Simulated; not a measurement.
# Single-point calculation, with input and output: SiCl3O (charge +1)

SiCl3O, charge +1, computed with SVWN5/def2-SVP, RKS.

The geometry was optimised with PBE0/def2-SVP.

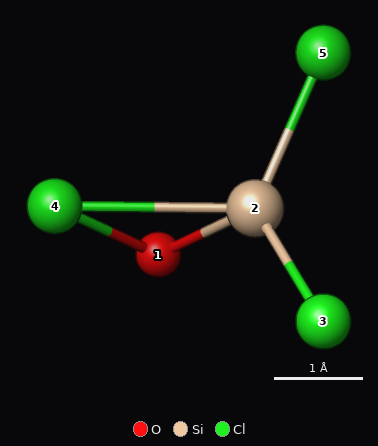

*The structure as given in the input (ball-and-stick view, seen at an oblique angle; atoms are numbered from 1 in the order of the input).*

Bond lengths as drawn: Cl–O 1.76 Å, Cl–Si 1.96 to 2.30 Å and O–Si 1.66 Å.

The input
```yaml
crystal:
  periodic: [false, false, false]
  atoms:
    - symbol: O
      position_ang: [0.520467, -1.268977, 0.464896]
    - symbol: Si
      position_ang: [0.050299, 0.298917, 0.182158]
    - symbol: Cl
      position_ang: [-1.611269, 0.951886, 1.000100]
    - symbol: Cl
      position_ang: [-0.252967, -1.603234, -1.080572]
    - symbol: Cl
      position_ang: [1.343370, 1.547808, -0.608082]
basis:
  gaussian:
    orbitals: def2-SVP
total_charge: 1
hamiltonian:
  xc: {name: SVWN5}
```

Machine: 1 thread of Arm Neoverse V1, 24 GiB of memory available, shared host.

Run as:
```bash
dft run molecule.yaml --threads 1 --pin off --max-ram 3480MiB --events-out events.jsonl --progress --plain --runs-dir runs
```

What the program printed
```
Functional definition: SVWN5
  name "SVWN5"
  exchange = slater_x
  correlation = vwn5_c
924 factors; their error is unknown
mean field evaluation 1: about -47292.6695 eV, gradient 7.3e1 eV
mean field evaluation 2: about -47162.9094 eV, gradient 1.8e2 eV
mean field evaluation 4: about -47301.7340 eV, gradient 2.1e1 eV
mean field evaluation 8: about -47302.9285 eV, gradient 1.9e-1 eV
mean field evaluation 16: about -47302.8570 eV, gradient 1.0e-4 eV
mean field -47302.85697708 eV, -1738.3479308797 hartree, gradient 1.6e-5 eV, S^2 0.000000; 0 other end points of the search recorded, 0 dependent functions left out
reference -47302.85700044 eV, -1738.3479317379 hartree; 36, 36 occupied and 50, 50 virtual orbitals, 924 factors
Total energy: -47302.85700044 eV, -1738.3479317379 hartree
```

Summary

```json
{"quantity": "outcome", "value": "converged"}
{"quantity": "total energy", "value": "−1738.347932 hartree"}
{"quantity": "basis functions", "value": "86"}
{"quantity": "SCF solution under orbital rotations", "value": "stable"}
{"quantity": "wall time", "value": "1.2 s"}
{"quantity": "peak memory", "value": "0.11 GiB"}
```
